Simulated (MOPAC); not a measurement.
# Run report: GeH3S, geometry relaxation

- system: GeH3S, multiplicity 2
- method: AM1, unrestricted (MOPAC 23.2.5)

The atoms were displaced at random from an optimised geometry.

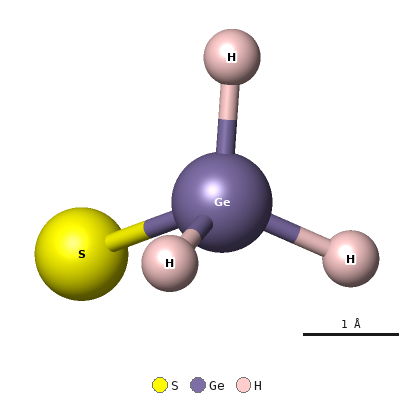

**Figure 1.** The structure as given in the input (ball-and-stick view, seen at a tilt). Sticks mark near contacts. Bond lengths as drawn: Ge–H 1.52 to 1.54 Å and Ge–S 2.21 Å.

## The input (input.mop)
```
AM1 CYCLES=300 DISP MULLIK UHF GNORM=0.05 EF PRECISE AUX(PRECISION=6) THREADS=1
job GeH3S
[S][GeH3]
S      1.406355    -0.316395     1.477327
Ge    -0.109672     0.017975    -0.091613
H     -1.025212     1.200715     0.261715
H      0.718513     0.322612    -1.350071
H     -0.929925    -1.242406    -0.305795
```

Run as:
```bash
mopac input.mop
```

## Log
```
MOPAC v23.2.5
AM1 CALCULATION RESULTS

 *  AM1        - The AM1 Hamiltonian to be used
 *  UHF        - UNRESTRICTED HARTREE-FOCK CALCULATION
 *  PRECISE    - TIGHTER CRITERIA TO BE USED
 *  EF         - USE EF ROUTINE FOR MINIMUM SEARCH
 *  THREADS=1  - MULTI-THREADING NOT USED
 *  CYCLES=    - DO A MAXIMUM OF 300 STEPS
 *  GNORM      - EXIT WHEN GRADIENT NORM DROPS BELOW 0.050
 *  AUX        - OUTPUT AUXILIARY INFORMATION
 *  DISP       - PRINT DISPERSION AND HYDROGEN BOND ENERGIES
 *  MULLIK     - THE MULLIKEN ANALYSIS TO BE PERFORMED
AM1 CYCLES=300 DISP MULLIK UHF GNORM=0.05 EF PRECISE AUX(PRECISION=6) THREADS=1
 job GeH3S
 [S][GeH3]
   ATOM   CHEMICAL          X               Y               Z
  NUMBER   SYMBOL      (ANGSTROMS)     (ANGSTROMS)     (ANGSTROMS)

     1       S          1.40635500  *  -0.31639500  *   1.47732700  *
     2      Ge         -0.10967200  *   0.01797500  *  -0.09161300  *
     3       H         -1.02521200  *   1.20071500  *   0.26171500  *
     4       H          0.71851300  *   0.32261200  *  -1.35007100  *
     5       H         -0.92992500  *  -1.24240600  *  -0.30579500  *

          CARTESIAN COORDINATES

    NO.       ATOM           X           Y           Z

     1         S          1.4064     -0.3164      1.4773
     2        Ge         -0.1097      0.0180     -0.0916
     3         H         -1.0252      1.2007      0.2617
     4         H          0.7185      0.3226     -1.3501
     5         H         -0.9299     -1.2424     -0.3058

           Empirical Formula: H3 S Ge  =     5 atoms

      MOLECULAR POINT GROUP   :   C1

          UHF CALCULATION, NO. OF ALPHA ELECTRONS =    7
                           NO. OF BETA  ELECTRONS =    6

          Geometry optimization using EF

          DIAGONAL MATRIX USED AS START HESSIAN
```

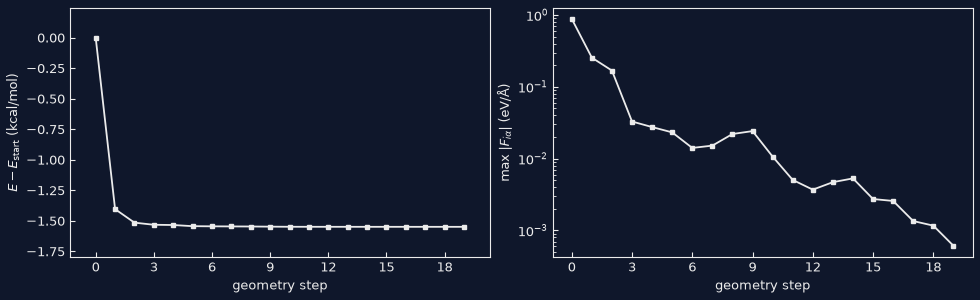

**Figure 2.** Progress of the relaxation, step by step (steps are counted from 0).

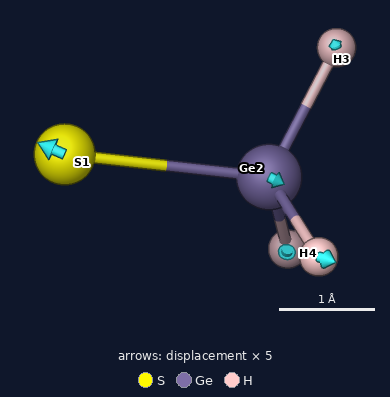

**Figure 3.** The starting structure with the displacements as teal arrows, magnified 5 times (ball-and-stick view, seen at a tilt). The two geometries are laid on each other by the best rigid fit. After 19 geometry steps the energy has fallen by 1.55 kcal/mol. The largest force component goes from 0.89 to 0.00061 eV/Å. The largest move after the best rigid fit is that of S1, 0.065 Å. By element the largest moves are S 0.065 Å, H 0.046 Å, Ge 0.038 Å. Among the contacts that change: S1–Ge2 2.207 → 2.300 Å, Ge2–H5 1.519 → 1.549 Å, Ge2–H3 1.537 → 1.550 Å. Among the angles that change: S1–Ge2–H3 111.2° → 108.5°. (Atoms are counted from 1 in the order of the input.)

```
 CYCLE:     1 TIME:   0.047 TIME LEFT:  2.00D  GRAD.:    39.710 HEAT:  61.64931
 CYCLE:     2 TIME:   0.000 TIME LEFT:  2.00D  GRAD.:    11.037 HEAT:  60.24606
 CYCLE:     3 TIME:   0.000 TIME LEFT:  2.00D  GRAD.:     5.401 HEAT:  60.13509
 CYCLE:     4 TIME:   0.000 TIME LEFT:  2.00D  GRAD.:     1.470 HEAT:  60.11774
 CYCLE:     5 TIME:   0.000 TIME LEFT:  2.00D  GRAD.:     1.274 HEAT:  60.11575
 CYCLE:     6 TIME:   0.008 TIME LEFT:  2.00D  GRAD.:     0.971 HEAT:  60.10632
 CYCLE:     7 TIME:   0.000 TIME LEFT:  2.00D  GRAD.:     0.614 HEAT:  60.10501
 CYCLE:     8 TIME:   0.000 TIME LEFT:  2.00D  GRAD.:     0.552 HEAT:  60.10427
 CYCLE:     9 TIME:   0.000 TIME LEFT:  2.00D  GRAD.:     0.676 HEAT:  60.10360
 CYCLE:    10 TIME:   0.000 TIME LEFT:  2.00D  GRAD.:     0.779 HEAT:  60.10231
 CYCLE:    11 TIME:   0.008 TIME LEFT:  2.00D  GRAD.:     0.401 HEAT:  60.10137
 CYCLE:    12 TIME:   0.000 TIME LEFT:  2.00D  GRAD.:     0.182 HEAT:  60.10119
 CYCLE:    13 TIME:   0.000 TIME LEFT:  2.00D  GRAD.:     0.154 HEAT:  60.10112
 CYCLE:    14 TIME:   0.000 TIME LEFT:  2.00D  GRAD.:     0.171 HEAT:  60.10109
 CYCLE:    15 TIME:   0.000 TIME LEFT:  2.00D  GRAD.:     0.200 HEAT:  60.10098
 CYCLE:    16 TIME:   0.000 TIME LEFT:  2.00D  GRAD.:     0.114 HEAT:  60.10095
 CYCLE:    17 TIME:   0.008 TIME LEFT:  2.00D  GRAD.:     0.093 HEAT:  60.10093
 CYCLE:    18 TIME:   0.000 TIME LEFT:  2.00D  GRAD.:     0.057 HEAT:  60.10093
 CYCLE:    19 TIME:   0.000 TIME LEFT:  2.00D  GRAD.:     0.050 HEAT:  60.10091
 CYCLE:    20 TIME:   0.000 TIME LEFT:  2.00D  GRAD.:     0.026 HEAT:  60.10091

     GRADIENT =  0.02577 IS LESS THAN CUTOFF =  0.05000

 -------------------------------------------------------------------------------
 AM1 CYCLES=300 DISP MULLIK UHF GNORM=0.05 EF PRECISE AUX(PRECISION=6) THREADS=1
 job GeH3S
 [S][GeH3]

     GEOMETRY OPTIMISED USING EIGENVECTOR FOLLOWING (EF).
     SCF FIELD WAS ACHIEVED

                              AM1 CALCULATION

          FINAL HEAT OF FORMATION =         60.10091 KCAL/MOL =     251.46220 KJ/MOL

          TOTAL ENERGY            =      -7277.03874 KCAL/MOL = ELECTRONIC ENERGY + CORE-CORE REPULSION
          ENERGY OF ATOMS         =       7337.13965 KCAL/MOL
                              SUM =         60.10091 KCAL/MOL
          DISPERSION ENERGY       =          0.00000 KCAL/MOL
                              SUM =         60.10091 KCAL/MOL = FINAL HEAT OF FORMATION

          TOTAL ENERGY            =       -315.56227 EV
          ELECTRONIC ENERGY       =       -631.28070 EV
          CORE-CORE REPULSION     =        315.71843 EV
          COSMO AREA              =        103.42 SQUARE ANGSTROMS
          COSMO VOLUME            =         91.30 CUBIC ANGSTROMS

          GRADIENT NORM           =          0.02577          =       0.01153 PER ATOM
          IONIZATION POTENTIAL    =          8.607006 EV
          ALPHA SOMO LUMO (EV)    =         -9.907 -1.706
          BETA  SOMO LUMO (EV)    =         -8.607 -2.060
          NO. OF ALPHA ELECTRONS  =          7
          NO. OF BETA  ELECTRONS  =          6
          MOLECULAR WEIGHT        =        107.6737         POINT GROUP:  C3v

          MOLECULAR DIMENSIONS (Angstroms)

            Atom       Atom       Distance
            H     3    S     1     3.15565
            H     5    H     4     2.56207
            H     4    S     1     1.93931

          SCF CALCULATIONS        =         21

          WALL-CLOCK TIME         =      0.078 SECONDS
          COMPUTATION TIME        =      0.077 SECONDS

   ATOM   CHEMICAL          X               Y               Z
  NUMBER   SYMBOL      (ANGSTROMS)     (ANGSTROMS)     (ANGSTROMS)

     1       S          1.43974400  *  -0.32441550  *   1.52481248  *
     2      Ge         -0.12642991  *   0.02293666  *  -0.12327185  *
     3       H         -1.02386938  *   1.21554755  *   0.29303660  *
     4       H          0.69579224  *   0.34429507  *  -1.39544600  *
     5       H         -0.95464182  *  -1.27579387  *  -0.29088248  *

                             CARTESIAN COORDINATES

   1    S        1.439743998    -0.324415504     1.524812484
   2   Ge       -0.126429910     0.022936664    -0.123271852
   3    H       -1.023869383     1.215547546     0.293036597
   4    H        0.695792235     0.344295070    -1.395445997
   5    H       -0.954641819    -1.275793868    -0.290882484

           Empirical Formula: H3 S Ge  =     5 atoms

      MOLECULAR POINT GROUP   :   C3v

          ALPHA EIGENVALUES
 -18.07299 -15.27956 -12.89276 -12.29148 -12.17655 -11.59673  -9.90743  -1.70555
   0.29181   0.36241   2.00916

           BETA EIGENVALUES
 -16.76445 -13.77657 -12.20949 -12.17647 -10.98003  -8.60701  -2.06020  -1.03770
   0.37275   0.37515   1.98016

              NET ATOMIC CHARGES AND DIPOLE CONTRIBUTIONS

  ATOM NO.   TYPE          CHARGE      No. of ELECS.   s-Pop       p-Pop
    1          S          -0.184468        6.1845     1.97654     4.20793
    2         Ge           0.182881        3.8171     0.94693     2.87019
    3          H          -0.001300        1.0013     1.00130
    4          H           0.003727        0.9963     0.99627
    5          H          -0.000839        1.0008     1.00084
 DIPOLE           X         Y         Z       TOTAL
 POINT-CHG.    -1.364     0.311    -1.485     2.040
 HYBRID        -0.097     0.024    -0.119     0.155
 SUM           -1.461     0.336    -1.604     2.195

          ATOMIC ORBITAL ELECTRON POPULATIONS

     Atom    s        px        py        pz
    1  S   1.97654   1.10601   1.92990   1.17202
    2 Ge   0.94693   0.93996   1.00658   0.92365
    3  H   1.00130
    4  H   0.99627
    5  H   1.00084

                    (SZ)    =    0.500000
                    (S**2)  =    0.801143

          ATOMIC ORBITAL SPIN POPULATIONS

    Atom   Total    s     px     py     pz
         Atomic
    1  S  1.2017  0.002  0.617  0.051  0.532
    2 Ge -0.2746 -0.038 -0.095 -0.020 -0.121
    3  H  0.0165  0.016
    4  H  0.0382  0.038
    5  H  0.0182  0.018

           MULLIKEN POPULATION ANALYSIS

        MULLIKEN POPULATIONS AND CHARGES

      NO.  ATOM   POPULATION      CHARGE
        1    S     6.249967     -0.249967
        2   Ge     3.775128      0.224872
        3    H     0.992753      0.007247
        4    H     0.989708      0.010292
        5    H     0.992445      0.007555

          Chemical-Potential Equalization

          Energy                    =                  NaN   kcal/mol
          Pot(1)                    =                  NaN   eV
          Dipole correction(1)      =                  NaN   au

 *                    *
 * JOB ENDED NORMALLY *
 *                    *

 TOTAL JOB TIME:             0.09 SECONDS

 == MOPAC DONE ==
```

## Trajectory as extended XYZ (Å, eV, eV/Å), 19 of the 20 frames kept, from step=0 to step=19
```
5
Properties=species:S:1:pos:R:3:forces:R:3 step=0 energy=2.67337
S     1.4064   -0.3164    1.4773    0.8239  -0.1801   0.8862
Ge   -0.1097    0.0180   -0.0916   -0.6153   0.3640  -0.8247
H    -1.0252    1.2007    0.2617   -0.0905   0.1555   0.0898
H     0.7185    0.3226   -1.3501    0.1132   0.0485  -0.1320
H    -0.9299   -1.2424   -0.3058   -0.2313  -0.3880  -0.0193
5
Properties=species:S:1:pos:R:3:forces:R:3 step=1 energy=2.61252
S     1.4416   -0.3251    1.5203   -0.0261   0.0074  -0.0051
Ge   -0.1319    0.0252   -0.1233    0.2115   0.0723   0.1691
H    -1.0277    1.2063    0.2901   -0.0798   0.1177   0.0253
H     0.7171    0.3241   -1.3678    0.0696   0.0578  -0.1539
H    -0.9363   -1.2619   -0.2904   -0.1751  -0.2552  -0.0354
5
Properties=species:S:1:pos:R:3:forces:R:3 step=2 energy=2.60770
S     1.4409   -0.3253    1.5211   -0.0088   0.0054   0.0080
Ge   -0.1308    0.0261   -0.1211    0.1687  -0.0079  -0.0751
H    -1.0300    1.2119    0.2918   -0.0366   0.0570   0.0084
H     0.7185    0.3260   -1.3880   -0.0621   0.0116   0.0613
H    -0.9411   -1.2754   -0.2948   -0.0612  -0.0661  -0.0026
5
Properties=species:S:1:pos:R:3:forces:R:3 step=3 energy=2.60695
S     1.4402   -0.3251    1.5206    0.0012   0.0031   0.0170
Ge   -0.1296    0.0260   -0.1217    0.0329  -0.0327  -0.0064
H    -1.0314    1.2158    0.2943    0.0049   0.0018  -0.0126
H     0.7167    0.3265   -1.3837   -0.0220   0.0241  -0.0011
H    -0.9438   -1.2805   -0.2934   -0.0170   0.0037   0.0032
5
Properties=species:S:1:pos:R:3:forces:R:3 step=4 energy=2.60687
S     1.4402   -0.3251    1.5206    0.0023   0.0029   0.0180
Ge   -0.1294    0.0258   -0.1217    0.0229  -0.0276  -0.0045
H    -1.0314    1.2163    0.2935    0.0087  -0.0040  -0.0129
H     0.7159    0.3280   -1.3838   -0.0199   0.0222  -0.0033
H    -0.9445   -1.2805   -0.2929   -0.0140   0.0065   0.0028
5
Properties=species:S:1:pos:R:3:forces:R:3 step=5 energy=2.60646
S     1.4405   -0.3253    1.5217    0.0036   0.0029   0.0172
Ge   -0.1282    0.0240   -0.1217   -0.0122   0.0068  -0.0057
H    -1.0308    1.2187    0.2854    0.0196  -0.0232  -0.0041
H     0.7092    0.3407   -1.3853   -0.0111   0.0022  -0.0052
H    -0.9503   -1.2794   -0.2890    0.0001   0.0113  -0.0022
5
Properties=species:S:1:pos:R:3:forces:R:3 step=6 energy=2.60640
S     1.4408   -0.3254    1.5223   -0.0025   0.0043   0.0101
Ge   -0.1281    0.0237   -0.1219    0.0013   0.0062  -0.0037
H    -1.0302    1.2182    0.2835    0.0123  -0.0141   0.0020
H     0.7074    0.3434   -1.3861   -0.0101  -0.0021  -0.0044
H    -0.9515   -1.2785   -0.2882   -0.0009   0.0057  -0.0040
5
Properties=species:S:1:pos:R:3:forces:R:3 step=7 energy=2.60637
S     1.4410   -0.3255    1.5229   -0.0070   0.0051   0.0045
Ge   -0.1281    0.0236   -0.1221    0.0152   0.0016  -0.0042
H    -1.0295    1.2173    0.2830    0.0042  -0.0033   0.0066
H     0.7060    0.3447   -1.3871   -0.0102  -0.0042  -0.0021
H    -0.9524   -1.2777   -0.2880   -0.0023   0.0008  -0.0048
5
Properties=species:S:1:pos:R:3:forces:R:3 step=8 energy=2.60634
S     1.4410   -0.3254    1.5233   -0.0089   0.0050   0.0011
Ge   -0.1279    0.0235   -0.1223    0.0221  -0.0021  -0.0045
H    -1.0288    1.2164    0.2837   -0.0008   0.0040   0.0086
H     0.7044    0.3451   -1.3884   -0.0098  -0.0048  -0.0003
H    -0.9532   -1.2770   -0.2882   -0.0026  -0.0022  -0.0048
5
Properties=species:S:1:pos:R:3:forces:R:3 step=10 energy=2.60624
S     1.4401   -0.3244    1.5251   -0.0043   0.0001  -0.0036
Ge   -0.1263    0.0229   -0.1234    0.0081  -0.0050  -0.0006
H    -1.0254    1.2133    0.2926   -0.0032   0.0107   0.0029
H     0.6966    0.3446   -1.3954   -0.0031  -0.0011   0.0026
H    -0.9570   -1.2740   -0.2905    0.0025  -0.0048  -0.0013
5
Properties=species:S:1:pos:R:3:forces:R:3 step=11 energy=2.60623
S     1.4400   -0.3244    1.5248   -0.0023  -0.0002  -0.0011
Ge   -0.1263    0.0230   -0.1233    0.0010  -0.0021   0.0003
H    -1.0256    1.2139    0.2927    0.0007   0.0051   0.0007
H     0.6971    0.3442   -1.3949   -0.0024  -0.0002   0.0009
H    -0.9566   -1.2744   -0.2906    0.0031  -0.0025  -0.0009
5
Properties=species:S:1:pos:R:3:forces:R:3 step=12 energy=2.60623
S     1.4400   -0.3244    1.5246   -0.0009  -0.0004   0.0008
Ge   -0.1264    0.0230   -0.1232   -0.0037   0.0001   0.0005
H    -1.0257    1.2144    0.2926    0.0034   0.0007  -0.0006
H     0.6975    0.3439   -1.3945   -0.0021   0.0003  -0.0002
H    -0.9562   -1.2748   -0.2908    0.0033  -0.0007  -0.0005
5
Properties=species:S:1:pos:R:3:forces:R:3 step=13 energy=2.60623
S     1.4400   -0.3244    1.5246   -0.0006  -0.0005   0.0011
Ge   -0.1264    0.0230   -0.1232   -0.0047   0.0007   0.0005
H    -1.0256    1.2146    0.2927    0.0038  -0.0004  -0.0010
H     0.6974    0.3438   -1.3945   -0.0018   0.0005  -0.0004
H    -0.9561   -1.2749   -0.2909    0.0032  -0.0003  -0.0002
5
Properties=species:S:1:pos:R:3:forces:R:3 step=14 energy=2.60622
S     1.4399   -0.3243    1.5247   -0.0001  -0.0008   0.0012
Ge   -0.1265    0.0229   -0.1231   -0.0053   0.0028  -0.0001
H    -1.0245    1.2157    0.2927    0.0035  -0.0039  -0.0013
H     0.6964    0.3438   -1.3949    0.0001   0.0009  -0.0011
H    -0.9552   -1.2755   -0.2919    0.0018   0.0010   0.0013
5
Properties=species:S:1:pos:R:3:forces:R:3 step=15 energy=2.60622
S     1.4399   -0.3244    1.5248   -0.0007  -0.0006   0.0003
Ge   -0.1265    0.0229   -0.1231   -0.0027   0.0017  -0.0002
H    -1.0243    1.2156    0.2927    0.0020  -0.0021  -0.0006
H     0.6962    0.3439   -1.3950    0.0001   0.0006  -0.0007
H    -0.9552   -1.2755   -0.2918    0.0013   0.0004   0.0012
5
Properties=species:S:1:pos:R:3:forces:R:3 step=16 energy=2.60622
S     1.4399   -0.3244    1.5249   -0.0015  -0.0003  -0.0009
Ge   -0.1265    0.0229   -0.1232    0.0026  -0.0003  -0.0009
H    -1.0239    1.2155    0.2926   -0.0012   0.0014   0.0009
H     0.6958    0.3443   -1.3953   -0.0001   0.0000   0.0001
H    -0.9550   -1.2755   -0.2915    0.0003  -0.0008   0.0008
5
Properties=species:S:1:pos:R:3:forces:R:3 step=17 energy=2.60622
S     1.4399   -0.3244    1.5249   -0.0012  -0.0004  -0.0006
Ge   -0.1265    0.0229   -0.1232    0.0014   0.0001  -0.0007
H    -1.0239    1.2155    0.2927   -0.0005   0.0006   0.0005
H     0.6958    0.3442   -1.3953   -0.0001   0.0001   0.0000
H    -0.9549   -1.2755   -0.2915    0.0004  -0.0005   0.0008
5
Properties=species:S:1:pos:R:3:forces:R:3 step=18 energy=2.60622
S     1.4398   -0.3244    1.5248    0.0000  -0.0004   0.0002
Ge   -0.1264    0.0229   -0.1233   -0.0012   0.0009   0.0003
H    -1.0239    1.2156    0.2931    0.0006  -0.0010  -0.0005
H     0.6958    0.3442   -1.3954    0.0000   0.0002  -0.0003
H    -0.9547   -1.2757   -0.2910    0.0006   0.0003   0.0003
5
Properties=species:S:1:pos:R:3:forces:R:3 step=19 energy=2.60622
S     1.4397   -0.3244    1.5248    0.0000  -0.0004   0.0002
Ge   -0.1264    0.0229   -0.1233   -0.0003   0.0006   0.0000
H    -1.0239    1.2155    0.2930    0.0001  -0.0005  -0.0002
H     0.6958    0.3443   -1.3954   -0.0002   0.0000  -0.0002
H    -0.9546   -1.2758   -0.2909    0.0004   0.0002   0.0002
```

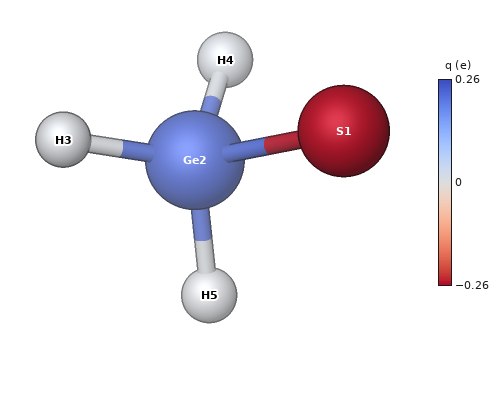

**Figure 4.** Mulliken charges, as the colour of each atom (ball-and-stick view, seen at a tilt; atoms are numbered from 1 in the order of the input). By element: S −0.25, Ge +0.22 and H +0.01 e.

## Key numbers

```json
{"quantity": "outcome", "value": "converged"}
{"quantity": "total energy", "value": "−11.596700 hartree"}
{"quantity": "dispersion energy", "value": "0.000000 hartree"}
{"quantity": "heat of formation", "value": "60.10 kcal/mol"}
{"quantity": "basis functions", "value": "11"}
{"quantity": "largest force", "value": "0.001 eV/Å"}
{"quantity": "⟨S²⟩", "value": "0.801"}
{"quantity": "dipole moment", "value": "2.19 D"}
{"quantity": "hardware", "value": "1 thread of Arm Neoverse N1, 98 GiB of memory available, shared host"}
{"quantity": "peak memory", "value": "0.072 GiB"}
```

MOPAC's energies along a path are heats of formation.
